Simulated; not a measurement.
# ErBi: further runs on a relaxed guess

The task, for ErBi: compute bands, density of states and charges, tighten the relaxation, test it by its phonons and get its elastic tensor.

Computed with an electronic-structure code (DFT PBE, scalar-relativistic, plane waves, PAW; 4f electrons in the core of a trivalent norm-conserving potential, unless a step's input says otherwise).

3 further runs of the same task are left out: 1 that didn't finish, 2 set aside as unsound or not needed. Runs told in other sessions of the task aren't counted.

### Step 1. Starting point

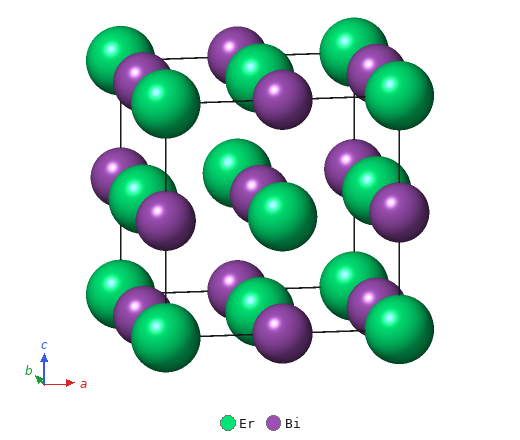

Start, viewed slightly off an axis; erbium green, bismuth purple. Atoms on the faces are drawn again on the opposite ones. The cell drawn here is the conventional one.

As a file:

```
Er Bi
1.0
     0.00000    3.13833    3.13833
     3.13833    0.00000    3.13833
     3.13833    3.13833    0.00000
Er Bi
1 1
Direct
  0.00000 0.00000 0.00000
  0.50000 0.50000 0.50000
```

The cell was relaxed beforehand at this level, from a database cell with other species swapped in; it is a trial structure. At a tolerance of 0.05 Å it has space group Fm-3m (No. 225); it has 30.91 Å³/atom, an uncorrected energy of -0.83 eV/atom over the elements.

### Step 2. Static run: bands, density of states and charges

File input.yaml:

```yaml
crystal:
  lattice:
    - [0.0, 3.1383257895, 3.1383257895]
    - [3.1383257895, 0.0, 3.1383257895]
    - [3.1383257895, 3.1383257895, 0.0]
  atoms:
    - { symbol: Er, position: [0.0, 0.0, 0.0] }
    - { symbol: Bi, position: [0.5, 0.5, 0.5] }
basis:
  ecutwfc: 770
kpoints:
  mp_grid: { grid: [16, 16, 16] }
  band_path:
    path:
      - [[0.0, 0.0, 0.0], [0.5, 0.0, 0.5], [0.625, 0.25, 0.625]]
      - [[0.375, 0.375, 0.75], [0.0, 0.0, 0.0], [0.5, 0.5, 0.5], [0.5, 0.25, 0.75], [0.5, 0.0, 0.5]]
    npoints: 14
hamiltonian:
  xc: pbe
  pseudopotentials:
    kind: paw
    paw: { Er: "pseudopotentials/pbe/nc/lanthanide_3plus/Er.nc.paw" }
scf:
  occupations: { method: gaussian, width: 0.1 }
  n_extra_bands: 6
output:
  forces: true
  stress: true
  eigenvalues: true
  populations: true
  dos: { projected: true, de: 0.02, nscf_kmesh: { grid: [20, 20, 20] } }
  bader: true
```

Run with:

```bash
dft run input.yaml --threads 1 --pin off --max-ram 2560MiB --backend cpu --events-out ev --progress --plain --runs-dir out
```

Log:

```text
Error: output.bader: true with hamiltonian.pseudopotentials: <unaugmented record beside PAW files> — this reads the all-electron partial waves of every species, and a norm-conserving record has none; drop the request, or put every species on PAW files
```

It took 0.06 s on 1 thread of Arm Neoverse V1, shared host; peak memory 0.068 GiB.

The input was turned down before any cycle.

### Step 3. Electronic structure at the relaxed geometry

input.yaml: that of step 2 with these lines changed.

```diff
@@ -12,7 +12,2 @@
   mp_grid: { grid: [16, 16, 16] }
-  band_path:
-    path:
-      - [[0.0, 0.0, 0.0], [0.5, 0.0, 0.5], [0.625, 0.25, 0.625]]
-      - [[0.375, 0.375, 0.75], [0.0, 0.0, 0.0], [0.5, 0.5, 0.5], [0.5, 0.25, 0.75], [0.5, 0.0, 0.5]]
-    npoints: 14
 hamiltonian:
@@ -31,2 +26,2 @@
   dos: { projected: true, de: 0.02, nscf_kmesh: { grid: [20, 20, 20] } }
-  bader: true
+  bader: false
```

Run with:

```bash
dft run input.yaml --threads 1 --pin off --max-ram 2560MiB --backend cpu --events-out ev --progress --plain --runs-dir out
```

Log:

```text
Warning: RAYON_NUM_THREADS=1 ignored (pool sized by the plan → 1); use --threads N
Er: read from a norm-conserving record beside PAW files; such a site has no one-centre terms, and under a hybrid no exact exchange with its core (scaled_semilocal), whatever hamiltonian.pseudopotentials.frozen_core_exchange says
scf.n_extra_bands = 6 over 13 filled bands (N_el = 26.0): the run solves 19 bands
Engine: dft, aarch64-unknown-linux-gnu
Pseudopotentials: kind: paw
Pseudopotential: Er, nc, valence charge 11, recommended cutoff 761.918815 eV (normal), <dir>
Pseudopotential: Bi, paw, valence charge 15, recommended cutoff 420 eV (normal), Bi.paw
Functional definition: PBE
  parameter kappa = 0.804
  parameter beta = 0.06672455060314922
  exchange = pbe_x(kappa = kappa, mu = beta*pi^2/3)
  correlation = pbe_c(beta = beta)
Crystal: 2 atoms, lattice volume = 61.819 Å³
Basis set: ecut = 770 eV, 2975 PW (Γ), exchange–correlation on 90×90×90 points (8 copies of the dense FFT grid, shifted against one another)
Bands: 19, of which v1, the nominal top of the filled ones, is band 13 counted from 1 (12 counted from 0)
Symmetry: 48 space group operations
Space group: Fm-3m (ITA 225), of the structure as read, at distance tolerance 4.0e-5 Å
k-points: 145 of 4096
Non-local potential: Er, projectors of the file, l = 0: 2, l = 1: 2, l = 2: 2, l = 3: 1
Non-local potential: Bi, projectors of the file, l = 0: 2, l = 1: 2, l = 2: 2, l = 3: 2
PAW form: soft (Blöchl's): semilocal exchange-correlation on the pseudo side does not see the compensation charge
PAW one-centre angular grid: Bi, 590 points (default); XC on 64 Gauss nodes
Initial density: superposition of atomic densities (chi_scale 0.1, normalization cell, long waves kept (reshape's long-wave potential 0.00 eV rms))
Initial wavefunctions: pseudopotential atomic-orbital guess
Functional: x = pbe(κ = 0.804, μ = 0.2195149727645171), c = pbe(β = 0.06672455060314922)
SCF iter   1: F=—  HF=-13626.757850 eV  |F-HF|=—  |Δ(HF+E_count)|=         —  Δρ=2.87e-2  dr2=5.51e-1  ethr=3.10e-3  ⟨swp⟩=5.6  Hψ=12932  notcnv=0
preconditioner: auto → Kerker (q_TF=auto, 2.362 Å⁻¹)  [metal: Δε(μ)=0.013 eV  Ē_g=7.352 eV  σ=0.100 eV  W_gap=0.08  n_scr=14 (ndim 8)  ℏωp=13.4 eV  f_vac=0.000  D(μ)=0.42/eV (n_scr^D=0)]
SCF iter   2: F=—  HF=-13626.630207 eV  |F-HF|=—  |Δ(HF+E_count)|=   1.28e-1  Δρ=1.54e-2  dr2=1.38e-1  ethr=2.12e-3  ⟨swp⟩=2.5  Hψ=5001  notcnv=0  defer=181
SCF iter   3: F=—  HF=-13626.612868 eV  |F-HF|=—  |Δ(HF+E_count)|=   1.73e-2  Δρ=3.52e-3  dr2=5.72e-3  ethr=5.31e-4  ⟨swp⟩=2.4  Hψ=4690  notcnv=0  defer=181
SCF iter   4: F=—  HF=-13626.615930 eV  |F-HF|=—  |Δ(HF+E_count)|=   3.06e-3  Δρ=7.67e-4  dr2=5.41e-4  ethr=2.20e-5  ⟨swp⟩=2.9  Hψ=4537  notcnv=0  defer=181
SCF iter   5: F=—  HF=-13626.616031 eV  |F-HF|=—  |Δ(HF+E_count)|=   1.01e-4  Δρ=1.42e-4  dr2=1.77e-5  ethr=2.08e-6  ⟨swp⟩=2.0  Hψ=3154  notcnv=0  defer=181
SCF iter   6: F=—  HF=-13626.616076 eV  |F-HF|=—  |Δ(HF+E_count)|=   4.59e-5  Δρ=3.42e-5  dr2=8.85e-7  ethr=6.82e-8  ⟨swp⟩=2.5  Hψ=4515  notcnv=0  defer=181
SCF iter   7: F=-13626.616077 eV  HF=-13626.616077 eV  |F-HF|=8.83e-9  |Δ(HF+E_count)|=   2.31e-7  Δρ=9.26e-6  dr2=5.71e-8  ethr=3.85e-10  ⟨swp⟩=11.7  Hψ=13920  notcnv=0
SCF 1 converged in 7 iterations: F = -13626.616077 eV  dr2 = 5.71e-8
NSCF: frozen V_eff on 256 k-points
SCF converged after 7 iterations
Free energy (F): -13626.616077 eV
Harris-Foulkes:  -13626.616077 eV  (|F-HF|=8.83e-9)
Internal energy: -13626.614320 eV  (E = F + TS)
E sigma→0 (E₀):  -13626.615198 eV
Entropy (-TS):   -0.001757 eV (-0.878 meV/atom)
Fermi energy:    10.824653 eV
--- Per-component energies (eV) ---
  E_band       = -229.306081
  E_kinetic    = 607.204191
  E_local      = -2099.308037  (includes V_loc(G=0)·N_el)
  E_nonlocal   = 551.176287
  E_hartree    = 675.080516
  E_xc         = -464.499040
  E_vxc        = -351.796884  (∫ρ·V_xc dr)
  E_paw        = -10664.079859  (= ΣΔE_a)
  E_vpaw       = -286.739606  (= ΣTr[D̂ρ^β])
  E_aug_tail   = 0.000014  (compensation charges beyond the density's cutoff)
  E_ewald      = -2232.188391
  E_smearing   = -0.001757  (= −TS)
  E_closure    = 0.000000  (closes the sum)
  Σ components = -13626.616077   (vs F -13626.616077, Δ=0.00e0)
--- Forces (eV/Å), atoms counted from 1 ---
  atom   1  Er    -0.00000000     0.00000000    -0.00000000
  atom   2  Bi     0.00000000    -0.00000000     0.00000000
  max |Σ_I F_I| component: 1.57e-28 eV/Å
--- Stress (GPa, compression-positive) ---
       -0.003658      -0.000000       0.000000
       -0.000000      -0.003658      -0.000000
       -0.000000      -0.000000      -0.003658
  P = ⅓ Tr σ = -0.0037 GPa (-0.037 kbar)
--- Band table (eV; the first three rows and the last of 145) ---
  k-point 0: bands = ["-40.7861", "-14.5582", "-14.5582", "-14.5582", "-11.2932", "-11.2932", "-11.2371", "-11.2371", "-11.2371", "-0.6134", "11.6149", "11.6149", "11.6149", "11.8873", "11.8873", "11.8873", "12.6136", "12.6136", "12.9099"]
  k-point 1: bands = ["-40.7861", "-14.5609", "-14.5596", "-14.5596", "-11.2912", "-11.2912", "-11.2368", "-11.2367", "-11.2367", "-0.5776", "10.8616", "11.2283", "11.2283", "12.0041", "12.0041", "12.0763", "12.9866", "12.9866", "13.5017"]
  k-point 2: bands = ["-40.7859", "-14.5686", "-14.5634", "-14.5634", "-11.2856", "-11.2856", "-11.2357", "-11.2354", "-11.2354", "-0.4728", "9.8705", "10.6819", "10.6819", "12.1197", "12.1447", "12.1447", "13.6969", "13.6969", "14.5268"]
  k-point 144: bands = ["-40.7843", "-14.6010", "-14.5955", "-14.5955", "-11.2905", "-11.2547", "-11.2293", "-11.2293", "-11.2178", "0.5255", "8.2402", "8.2402", "8.2732", "13.0657", "13.0657", "13.1730", "14.2566", "14.5837", "17.7114"]
--- Löwdin populations: 2 sites ---
  site symbol       q [e]
     0     Er     10.5546
     1     Bi     15.3991
  spilling = 0.001780 (of n_electrons = 26.000000)
```

It took 43 s on 1 thread of Arm Neoverse V1, shared host; peak memory 0.71 GiB.

Per atom:

```csv
atom,Löwdin electrons
Er1,10.55
Bi2,15.40
```

States per cell in windows of 1 eV, from dos.tsv and pdos.tsv (zero at the Fermi level):

```csv
from,to,total,Er 6s,Er 5d,Bi 6p
-4,-3,1.42,0.22,0.26,0.89
-3,-2,1.19,0.04,0.32,0.78
-2,-1,2.62,0.02,1.00,1.55
-1,0,0.51,0.00,0.19,0.31
0,1,0.52,0.01,0.39,0.10
1,2,1.56,0.12,1.24,0.12
```

The solved bands begin to run out at 2.1 eV, so nothing above is shown.

Below -4 eV lie 20 or so more states.

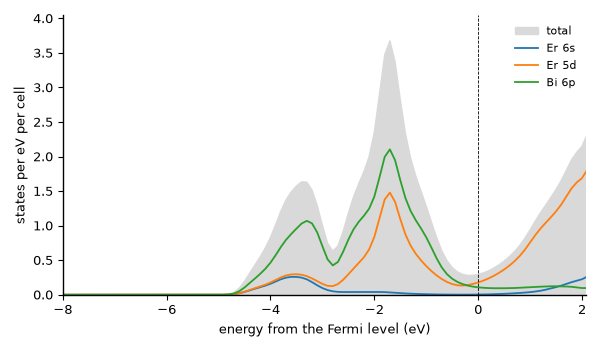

Total and projected density of states, smoothed over about 0.40 eV.

### Step 4. Changing settings: chi_scale 0.0, ecutwfc left out

input.yaml: that of step 3 with these lines changed.

```diff
@@ -8,4 +8,2 @@
     - { symbol: Bi, position: [0.5, 0.5, 0.5] }
-basis:
-  ecutwfc: 770
 kpoints:
@@ -19,9 +17,6 @@
   occupations: { method: gaussian, width: 0.1 }
-  n_extra_bands: 6
+  initial_density: { chi_scale: 0.0 }
 output:
   forces: true
+  eigenvalues: true
   stress: true
-  eigenvalues: true
-  populations: true
-  dos: { projected: true, de: 0.02, nscf_kmesh: { grid: [20, 20, 20] } }
-  bader: false
```

Run with:

```bash
dft run input.yaml --threads 1 --pin off --max-ram 2560MiB --backend cpu --events-out ev --progress --plain --runs-dir out
```

Log (excerpt; [...] marks lines left out):

```text
Warning: RAYON_NUM_THREADS=1 ignored (pool sized by the plan → 1); use --threads N
Er: read from a norm-conserving record beside PAW files; such a site has no one-centre terms, and under a hybrid no exact exchange with its core (scaled_semilocal), whatever hamiltonian.pseudopotentials.frozen_core_exchange says
[...]
[... 4 set-up lines as earlier in the session ...]
[...]
Crystal: 2 atoms, lattice volume = 61.819 Å³
Basis set: ecut = 761.918815 eV, 2891 PW (Γ), exchange–correlation on 80×80×80 points (8 copies of the dense FFT grid, shifted against one another)
Bands: 17, of which v1, the nominal top of the filled ones, is band 13 counted from 1 (12 counted from 0)
[... 1 set-up line as earlier in the session ...]
[...]
SCF iter   7: F=-13626.616048 eV  HF=-13626.616048 eV  |F-HF|=2.63e-9  |Δ(HF+E_count)|=   2.17e-7  Δρ=9.92e-6  dr2=6.55e-8  ethr=3.85e-10  ⟨swp⟩=4.8  Hψ=12164  notcnv=0
[...]
SCF converged after 7 iterations
Free energy (F): -13626.616048 eV
[...]
E sigma→0 (E₀):  -13626.615170 eV
Entropy (-TS):   -0.001757 eV (-0.878 meV/atom)
Fermi energy:    10.824639 eV
[...]
--- Forces (eV/Å), atoms counted from 1 ---
  atom   1  Er    -0.00000000     0.00000000     0.00000000
  atom   2  Bi     0.00000000    -0.00000000     0.00000000
[...]
--- Stress (GPa, compression-positive) ---
       -0.003273      -0.000000      -0.000000
        0.000000      -0.003273       0.000000
        0.000000      -0.000000      -0.003273
  P = ⅓ Tr σ = -0.0033 GPa (-0.033 kbar)
--- Band table (eV; the first three rows and the last of 145) ---
  k-point 0: bands = ["-40.7861", "-14.5582", "-14.5582", "-14.5582", "-11.2935", "-11.2935", "-11.2374", "-11.2374", "-11.2374", "-0.6135", "11.6148", "11.6148", "11.6148", "11.8874", "11.8874", "11.8874", "12.6137"]
[...]
```

Run time: 20 s. Hardware: 1 thread of Arm Neoverse V1, shared host; peak memory 0.53 GiB.

| run | ending | energy change | pressure (GPa) | gap (eV) | force (eV/Å) | cycles | time |
| --- | --- | --- | --- | --- | --- | --- | --- |
| step 3 | converged | 0 | 0.0 | 0.00 | 0.00 | 7 | 43 s |
| variant | converged | 0.0 meV/atom | 0.0 | 0.00 | 0.00 | 7 | 20 s |

Changing the start and cutoff leaves the energy as it was (0.0 meV/atom).

### Step 5. A stricter relaxation, on the response runs' mesh and smearing

input.yaml: that of step 3 with these lines changed.

```diff
@@ -18,4 +18,3 @@
 scf:
-  occupations: { method: gaussian, width: 0.1 }
-  n_extra_bands: 6
+  occupations: { method: fermi_dirac, width: 0.15 }
 output:
@@ -24,4 +23,10 @@
   eigenvalues: true
-  populations: true
-  dos: { projected: true, de: 0.02, nscf_kmesh: { grid: [20, 20, 20] } }
-  bader: false
+  write_density: true
+  write_potential: true
+  elf: true
+  volumetric_format: npy
+relax:
+  adjacent_minimum: "off"
+  f_tol: 0.001
+  max_steps: 60
+  cell: { stress_tol: 0.01 }
```

Run with:

```bash
dft run input.yaml --threads 1 --pin off --max-ram 2560MiB --backend cpu --events-out ev --progress --plain --runs-dir out
```

Log (excerpt; [...] marks lines left out):

```text
Warning: RAYON_NUM_THREADS=1 ignored (pool sized by the plan → 1); use --threads N
Er: read from a norm-conserving record beside PAW files; such a site has no one-centre terms, and under a hybrid no exact exchange with its core (scaled_semilocal), whatever hamiltonian.pseudopotentials.frozen_core_exchange says
[...]
[... 4 set-up lines as earlier in the session ...]
[...]
Crystal: 2 atoms, lattice volume = 61.819 Å³
Basis set: ecut = 770 eV, 2975 PW (Γ), exchange–correlation on 90×90×90 points (8 copies of the dense FFT grid, shifted against one another)
Bands: 17, of which v1, the nominal top of the filled ones, is band 13 counted from 1 (12 counted from 0)
[... 1 set-up line as earlier in the session ...]
[...]
        0.006780      -0.000000      -0.000000
       -0.000000       0.006780      -0.000000
       -0.000000      -0.000000       0.006780
  P = ⅓ Tr σ = 0.0068 GPa (0.068 kbar)
--- Band table (eV; the first three rows and the last of 145) ---
  k-point 0: bands = ["-40.7760", "-14.5487", "-14.5487", "-14.5487", "-11.2965", "-11.2965", "-11.2403", "-11.2403", "-11.2403", "-0.6143", "11.6165", "11.6165", "11.6165", "11.8927", "11.8927", "11.8927", "12.6201"]
[...]
--- Relaxed structure (2 steps of the walk, 2 accepted, 1 SCFs on fresh bases) ---
  F+E_penalty+E_count = -13626.62759855 eV   max|allowed force component| = 2.505e-29 eV/Å   (the final SCF, on the basis selected at the relaxed cell)
  cell:  # Å, volume = 61.8002 Å³
    - [7.643081636878013e-35, 3.1380021710923525, 3.1380021710923525]
    - [3.1380021710923525, 2.5477096039824224e-35, 3.1380021710923525]
    - [3.1380021710923525, 3.1380021710923525, -5.09537203289559e-35]
  atoms:
    - { symbol: Er, position: [-9.988292524251224e-39, 7.491219393188419e-39, 3.745609696594209e-38] }
    - { symbol: Bi, position: [0.5, 0.5, 0.5] }
```

Run time: 63 s. Hardware: 1 thread of Arm Neoverse V1, shared host; peak memory 0.6 GiB.

The steps of the relaxation:

```
step  E - E(step 1) (eV/cell)  largest force component (eV/Å)  pressure (GPa)  volume (Å³)
   1                   0.0000                          0.0000           -0.01        61.82
   2                   0.0000                          0.0000            0.01        61.80
   3                   0.0000                          0.0000            0.01        61.80
```

Step 1 is the start. Step 3 repeats the geometry before it on a plane-wave basis chosen anew for that cell, so its energy need not be comparable with the rows above.

Lengths and angles in the start's conventional setting:

|  | before | after | change |
| --- | --- | --- | --- |
| a (Å) | 6.277 | 6.276 | 0.0 % |
| b (Å) | 6.277 | 6.276 | 0.0 % |
| c (Å) | 6.277 | 6.276 | 0.0 % |
| volume (Å³/atom) | 30.91 | 30.90 | 0.0 % |
| shortest distance (Å) | 3.138 | 3.138 | 0.0 % |
| space group (0.01 Å) | Fm-3m | Fm-3m | same |

Forces and stress were held to the start's 48 operations: a distortion of lower symmetry was not tested.

Axes a, b and c in the maps are those of this run's conventional cell (a, b, c = 6.276, 6.276, 6.276 Å).

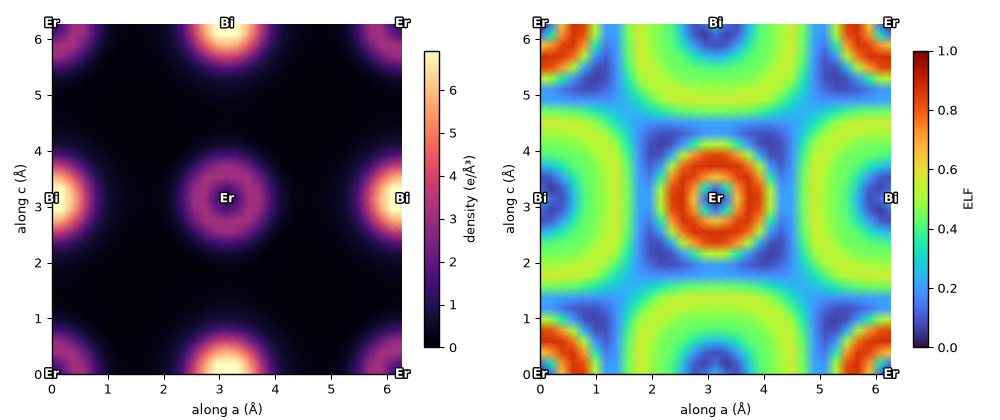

Density (left) and ELF (right) in a lattice plane of the grid's cell (edges 6.28 and 6.28 Å, at 0.000 of the third edge), which holds Er and Bi. Only atoms in the plane are labelled; the density scale stops at 6.92 e/Å³. Both are smooth fields of the valence electrons: close to the nuclei they are not physical.

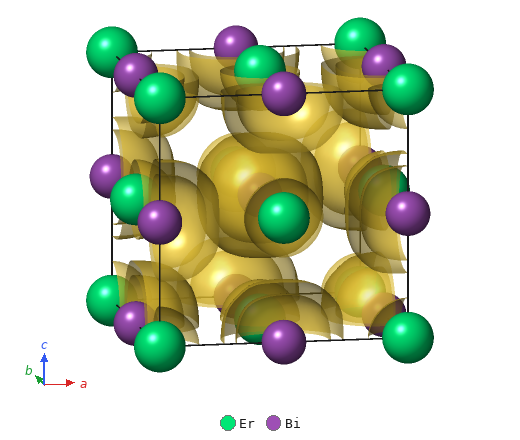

Surface of ELF = 0.50, drawn in one cell.

Outside the cores ELF peaks at 0.56 on the Bi–Er line, 1.4 Å from Bi.

### Step 6. Phonons at the zone centre

File input.yaml:

```yaml
crystal:
  lattice:
    - [0.0, 3.1380021711, 3.1380021711]
    - [3.1380021711, 0.0, 3.1380021711]
    - [3.1380021711, 3.1380021711, 0.0]
  atoms:
    - { symbol: Er, position: [0.0, 0.0, 0.0] }
    - { symbol: Bi, position: [0.5, 0.5, 0.5] }
basis:
  ecutwfc: 770
kpoints:
  mp_grid: { grid: [16, 16, 16] }
hamiltonian:
  xc: pbe
  pseudopotentials:
    kind: paw
    paw: { Er: "pseudopotentials/pbe/nc/lanthanide_3plus/Er.nc.paw" }
scf:
  occupations: { method: fermi_dirac, width: 0.15 }
output:
  eigenvalues: true
phonons:
  method: dfpt
  eigenvectors: true
```

Run with:

```bash
dft run input.yaml --threads 1 --pin off --max-ram 2560MiB --backend cpu --events-out ev --progress --plain --runs-dir out
```

Log (excerpt; [...] marks lines left out):

```text
Warning: RAYON_NUM_THREADS=1 ignored (pool sized by the plan → 1); use --threads N
Er: read from a norm-conserving record beside PAW files; such a site has no one-centre terms, and under a hybrid no exact exchange with its core (scaled_semilocal), whatever hamiltonian.pseudopotentials.frozen_core_exchange says
[...]
[... 4 set-up lines as earlier in the session ...]
[...]
Crystal: 2 atoms, lattice volume = 61.800 Å³
Basis set: ecut = 770 eV, 2975 PW (Γ), exchange–correlation on 90×90×90 points (8 copies of the dense FFT grid, shifted against one another)
Bands: 17, of which v1, the nominal top of the filled ones, is band 13 counted from 1 (12 counted from 0)
[... 1 set-up line as earlier in the session ...]
[...]
Free energy (F): -13626.627599 eV
[...]
E sigma→0 (E₀):  -13626.614461 eV
Entropy (-TS):   -0.026275 eV (-13.138 meV/atom)
Fermi energy:    10.809013 eV
[...]
--- Band table (eV; the first three rows and the last of 349) ---
  k-point 0: bands = ["-40.7760", "-14.5487", "-14.5487", "-14.5487", "-11.2965", "-11.2965", "-11.2403", "-11.2403", "-11.2403", "-0.6143", "11.6165", "11.6165", "11.6165", "11.8927", "11.8927", "11.8927", "12.6201"]
[...]
--- Phonons (Γ-DFPT): 2 representative perturbations + reference, on 349 of 4096 k-points (Σ response iterations 14) ---
  k mesh reduced under 8 symmetry operations, with k and −k counted as one. Each operation leaves every solved perturbation unchanged. A smaller set is not used because it would not reduce the number of displacements times k-points to solve
  ASR residual: 6.157e-4 → 0.000e0 eV/Å²; symmetrization residual: 1.576e-5 eV/Å²
  ASR residual per site (eV/Å²): 6.16e-4 5.03e-4
  Γ frequencies (cm⁻¹): 0.00 0.00 0.00 113.74 113.74 113.74
  non-analytic LO–TO correction: not included (Born effective charges unavailable; polar crystals: no LO–TO splitting at Γ)
```

Run time: 7.8 min. Hardware: 1 thread of Arm Neoverse V1, shared host; peak memory 2.4 GiB.

The optical modes at Γ, the three translations left out (i: imaginary):

```csv
cm⁻¹,modes
114,3
```

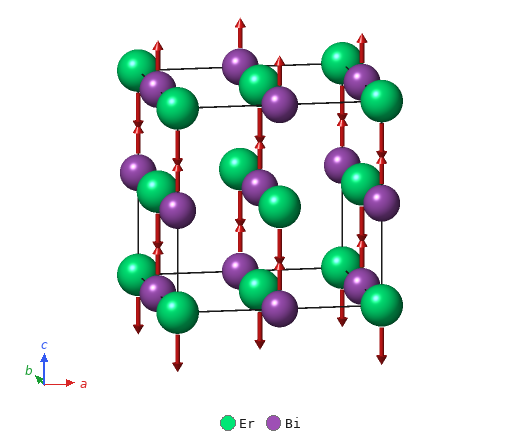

Displacements in the lowest optical mode (114 cm⁻¹), as red arrows in proportion to each atom's move. It is one member of a degenerate level, so its direction within the level is arbitrary.

(Part 1 of 2 ends here.)
